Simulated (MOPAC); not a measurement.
**PM6-D3 run of C7H8O (SMILES Cc1ccccc1O)**

Aim: the vertical ionisation energy of C7H8O at PM6-D3, from 2 runs. 

The results are computed with MOPAC 23.2.5.

11 further runs of the same task are left out: 11 set aside as unsound or not needed.

### Step 1. The system as given

The species is C7H8O (16 atoms), meant as a singlet with charge 0. SMILES: `Cc1ccccc1O`. Geometry: optimised at PM6-D3. This is one conformer, not always the lowest.

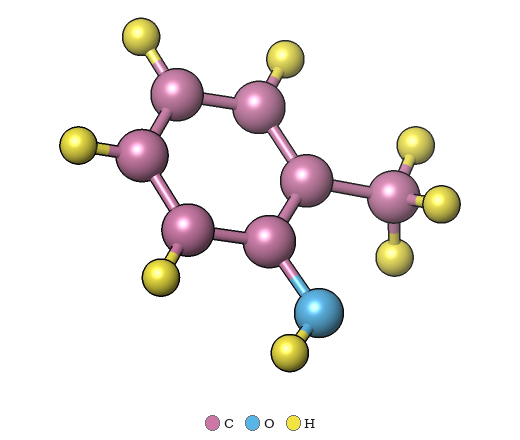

Viewed from a chosen angle; carbon pink, oxygen blue, hydrogen yellow.

### Step 2. The harmonic vibrations at PM6-D3

run.mop reads:

```
PM6-D3 FORCE CHARGE=0 THERMO THREADS=1 AUX(PRECISION=6)
job C7H8O

C 1.103662 1 -1.869315 1 0.395287 1
C 0.498856 1 -0.554252 1 0.044315 1
C 1.174777 1 0.411273 1 -0.702557 1
C 0.567842 1 1.638422 1 -1.011721 1
C -0.727320 1 1.914756 1 -0.575466 1
C -1.437076 1 0.969915 1 0.176226 1
C -0.816111 1 -0.246106 1 0.473732 1
O -1.442691 1 -1.231367 1 1.207302 1
H 1.134709 1 -2.004088 1 1.488177 1
H 2.122587 1 -1.990058 1 0.011285 1
H 0.492340 1 -2.696323 1 0.000625 1
H 2.187496 1 0.211473 1 -1.051479 1
H 1.115508 1 2.374573 1 -1.595611 1
H -1.195225 1 2.867877 1 -0.817273 1
H -2.444652 1 1.181118 1 0.517121 1
H -2.353125 1 -0.962889 1 1.477907 1
```

On the command line:

```bash
$ mopac run.mop
```

run.out (excerpt; [...] marks lines left out):

```text
MOPAC v23.2.5
PM6-D3 CALCULATION RESULTS
[...]
           Empirical Formula: C7 H8 O  =    16 atoms
      MOLECULAR POINT GROUP   :   Cs
[...]
 DIPOLE           X         Y         Z       TOTAL
 POINT-CHG.     0.585     0.260     0.002     0.640
 HYBRID         0.014    -0.664     0.001     0.664
 SUM            0.599    -0.404     0.003     0.722
          GRADIENT NORM =   0.13353
[...]
         ENERGY IS NOT MEANINGFULL. ZERO POINT ENERGY PRINTED
[...]
 FREQUENCY           -90.01         C  1 -- H 11         +33.7% (-99.9%)      0.3%
[...]
 FREQUENCY           147.48         C  1 -- C  2         +20.1% (268.8%)      0.0%
[...]
 FREQUENCY          2751.70         C  3 -- H 12         +50.3% ( 71.7%)    100.0%
[...]
 FREQUENCY          2762.82         C  4 -- H 13         +54.6% ( 74.7%)    100.0%
[...]
 FREQUENCY          2770.81         C  6 -- H 15         +58.8% ( 77.3%)    100.0%
[...]
 FREQUENCY          2784.01         C  1 -- H 10         +36.1% ( 58.0%)     96.1%
[...]
   TEMP. (K)   PARTITION FUNCTION   H.O.F.    ENTHALPY  HEAT CAPACITY ENTROPY
                                   KCAL/MOL   CAL/MOLE    CAL/K/MOL  CAL/K/MOL
 298.00  VIB.     0.2870D+02                  2953.6830    22.6543    16.5827
         ROT.     0.2820D+06                   888.2803     2.9808    27.9192
         INT.     0.8093D+07                  3841.9633    25.6351    44.5019
         TRA.     0.1087D+28                  1480.4672     4.9680    39.9490
         TOT.                      -32.328    5322.4305    30.6031    84.4509
 200.00  VIB.     0.6093D+01                  1170.4165    13.8290     9.4431
         ROT.     0.1550D+06                   596.1613     2.9808    26.7305
[...]
           FORCE CONSTANT IN CARTESIAN COORDINATES (Millidynes/A)
    ATOM   CHEMICAL       X               Y               Z
   NUMBER   SYMBOL  FORCE CONSTANT  FORCE CONSTANT  FORCE CONSTANT
      1       C        7.660840        6.533989        5.910215
      2       C       11.065701       10.252530        2.378804
      3       C       10.010395        9.708198        2.196185
      4       C        9.858570        9.834762        2.165679
      5       C        9.526077       10.313990        2.216215
      6       C       10.122626        9.812860        2.075579
      7       C       10.909307       10.325333        2.059381
      8       O        4.248216        6.699415        0.309042
      9       H        1.184792        1.327560        2.790746
     10       H        1.330020        3.559606        0.511784
[...]
 * JOB ENDED NORMALLY *
[...]
```

Run time: 0.61 s. Hardware: 1 thread of AMD EPYC 7R43 (Zen 3), shared host.

### Step 3. The doublet cation: a single-point energy at PM6-D3

c7h8o.mop reads:

```
PM6-D3 CHARGE=1 1SCF UHF DISP THREADS=1 AUX(PRECISION=6)
job C7H8O

C 1.103662 1 -1.869315 1 0.395287 1
C 0.498856 1 -0.554252 1 0.044315 1
C 1.174777 1 0.411273 1 -0.702557 1
C 0.567842 1 1.638422 1 -1.011721 1
C -0.727320 1 1.914756 1 -0.575466 1
C -1.437076 1 0.969915 1 0.176226 1
C -0.816111 1 -0.246106 1 0.473732 1
O -1.442691 1 -1.231367 1 1.207302 1
H 1.134709 1 -2.004088 1 1.488177 1
H 2.122587 1 -1.990058 1 0.011285 1
H 0.492340 1 -2.696323 1 0.000625 1
H 2.187496 1 0.211473 1 -1.051479 1
H 1.115508 1 2.374573 1 -1.595611 1
H -1.195225 1 2.867877 1 -0.817273 1
H -2.444652 1 1.181118 1 0.517121 1
H -2.353125 1 -0.962889 1 1.477907 1
```

On the command line:

```bash
$ mopac c7h8o.mop
```

c7h8o.out (excerpt; [...] marks lines left out):

```text
MOPAC v23.2.5
PM6-D3 CALCULATION RESULTS
[...]
           Empirical Formula: C7 H8 O  =    16 atoms
      MOLECULAR POINT GROUP   :   Cs
[...]
     SCF FIELD WAS ACHIEVED
[...]
                              SUM =        161.55194 KCAL/MOL = FINAL HEAT OF FORMATION
          TOTAL ENERGY            =      -1248.90136 EV
          ELECTRONIC ENERGY       =      -5607.15839 EV
          CORE-CORE REPULSION     =       4358.25703 EV
          COSMO AREA              =        147.32 SQUARE ANGSTROMS
          COSMO VOLUME            =        140.67 CUBIC ANGSTROMS
          IONIZATION POTENTIAL    =         15.008508 EV
          ALPHA SOMO LUMO (EV)    =        -15.009 -5.766
          BETA  SOMO LUMO (EV)    =        -15.219 -7.960
          NO. OF ALPHA ELECTRONS  =         21
          NO. OF BETA  ELECTRONS  =         20
          MOLECULAR WEIGHT        =        108.1396         POINT GROUP:  Cs
[...]
              NET ATOMIC CHARGES AND DIPOLE CONTRIBUTIONS
  ATOM NO.   TYPE          CHARGE      No. of ELECS.   s-Pop       p-Pop
    1          C          -0.505740        4.5057     1.08624     3.41950
    2          C           0.158518        3.8415     1.10992     2.73156
    3          C          -0.209203        4.2092     1.11859     3.09062
    4          C           0.003428        3.9966     1.12962     2.86695
    5          C          -0.006822        4.0068     1.12175     2.88507
    6          C          -0.287910        4.2879     1.12016     3.16775
    7          C           0.306334        3.6937     1.11829     2.57538
    8          O          -0.249200        6.2492     1.82508     4.42412
    9          H           0.213677        0.7863     0.78632
   10          H           0.205727        0.7943     0.79427
   11          H           0.213752        0.7862     0.78625
   12          H           0.212459        0.7875     0.78754
[...]
 DIPOLE           X         Y         Z       TOTAL
 POINT-CHG.    -0.580     1.126    -0.277     1.297
 HYBRID        -0.659    -0.145     0.355     0.762
 SUM           -1.239     0.981     0.078     1.583
[...]
                    (S**2)  =    0.841744
[...]
 * JOB ENDED NORMALLY *
[...]
```

Run time: 0.08 s. Hardware: 1 thread of AMD EPYC 7R43 (Zen 3), shared host.

### Step 4. What came out

Level: PM6-D3.

| quantity | value |
| --- | --- |
| run 2, PM6-D3: heat of formation | -32.3 kcal/mol |
| run 2, PM6-D3: lowest harmonic wavenumber | 90i cm⁻¹ (imaginary) |
| run 2, PM6-D3: highest harmonic wavenumber | 2784 cm⁻¹ |
| doublet cation: total energy | -45.89628 Eh |
| doublet cation: HOMO energy (over α and β) | -15.01 eV |
| doublet cation: LUMO energy (over α and β) | -7.96 eV |
| doublet cation: dispersion energy | -13.32 kJ/mol |
| doublet cation: heat of formation | 161.6 kcal/mol |
| doublet cation: ⟨S²⟩ | 0.842 |
| vertical ionisation energy (to the doublet cation) | 8.407 eV |

The vertical ionisation energy comes to 8.41 eV (194 kcal/mol). 1 mode is imaginary (lowest 90i cm⁻¹): a first-order saddle point.
